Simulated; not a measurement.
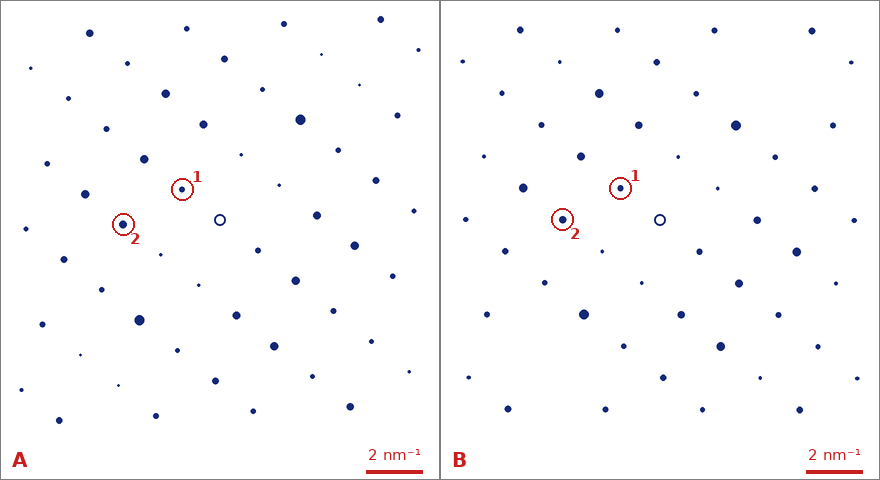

Kinematic electron diffraction patterns (300 kV, B = 0.5 Å², same scale) along [101] of the run's own cell, for the start and the end of one relaxation of KAg with DFT PBE, scalar-relativistic, plane waves, PAW. k mesh 14×14×14. The start is a generated model structure, and the relaxation ends in the nearest stationary point of its symmetry, not necessarily the ground state. Spot 1 is -1 -1 1 and spot 2 is -1 -2 1 in both.

Start structure:

```
K Ag
1.0
    -2.14667    2.81298    5.67888
     2.14667   -2.81298    5.67888
     2.14667    2.81298   -5.67888
K Ag
2 2
Cartesian
  2.1467 1.4065 1.1682
  0.0000 1.4065 4.5107
  2.1467 -1.4065 3.7482
  0.0000 4.2195 1.9307
```

**Which pattern belongs to the start structure, and which to the relaxed one?**

A is the start: its cell gives d(1) = 5.679 Å, d(2) = 2.840 Å and an angle of 41.4°. B is the relaxed structure, with d(1) = 5.446 Å (-4.1 %), d(2) = 2.837 Å (-0.1 %) and 38.6°.

**Summarise the relaxation behind the change.**

The volume changed by +0.1 % to 34.33 Å³ an atom; with the mean shift removed, the atoms moved by up to 0.06 Å relative to the cell; the space group stayed Imma (No. 74); the free energy fell by 4.4 meV an atom. Relaxed cell: a = 6.520 Å, b = 6.520 Å, c = 6.520 Å, α = 139.18°, β = 129.68°, γ = 66.72°.

Time and hardware: the PBE cell relaxation behind this (4 atoms in its input) took 17 min of wall time on one thread of Arm Neoverse V1, with a peak memory of 1.4 GiB. Launch command: `dft run input.yaml --threads 1 --pin off --max-ram 2560MiB --backend cpu --events-out ev --progress --plain --runs-dir out`. The host was shared, so the time is rough. The program was a development build.
